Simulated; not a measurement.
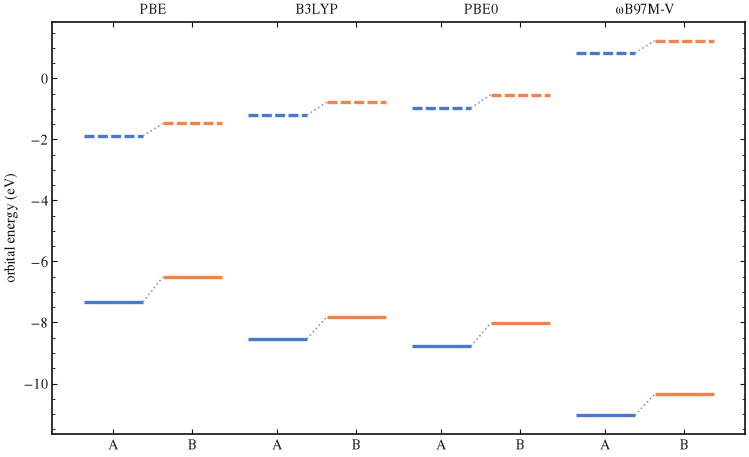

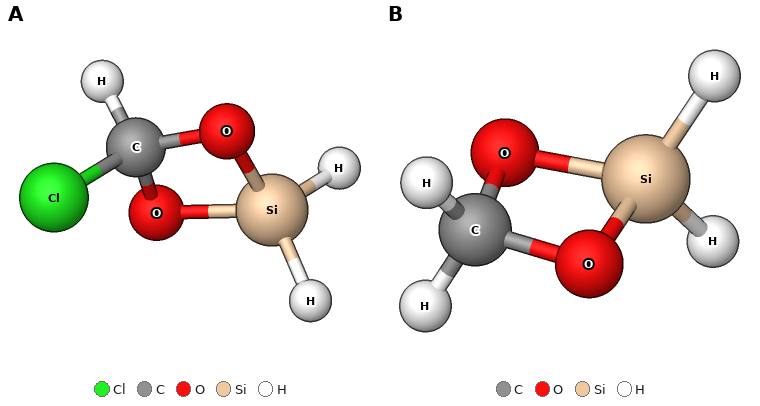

One change: A, CH₃ClO₂Si (SMILES ClC1O[SiH2]O1), becomes B, CH₄O₂Si (SMILES C1O[SiH2]O1). Cl on C is replaced by H. HOMO (solid) and LUMO (dashed) computed in def2-TZVPP at PBE0-D4/def2-TZVP geometries, both minima by their frequencies, gas phase. Empty levels above zero depend strongly on the basis.

Q: What does the change do to HOMO and LUMO?

A: PBE: the HOMO rises by 0.81 eV, the LUMO rises by 0.41 eV, and the separation goes from 5.44 to 5.04 eV. B3LYP: the HOMO rises by 0.72 eV, the LUMO rises by 0.42 eV, and the separation goes from 7.34 to 7.03 eV. PBE0: the HOMO rises by 0.77 eV, the LUMO rises by 0.43 eV, and the separation goes from 7.82 to 7.47 eV. ωB97M-V: the HOMO rises by 0.69 eV, the LUMO rises by 0.41 eV, and the separation goes from 11.87 to 11.59 eV.

Q: Do the functionals agree on the effect?

A: They agree on the direction for both levels; the HOMO shift lies between 0.69 and 0.81 eV and the LUMO shift between 0.41 and 0.43 eV, while the separations themselves differ by up to 6.6 eV between functionals.
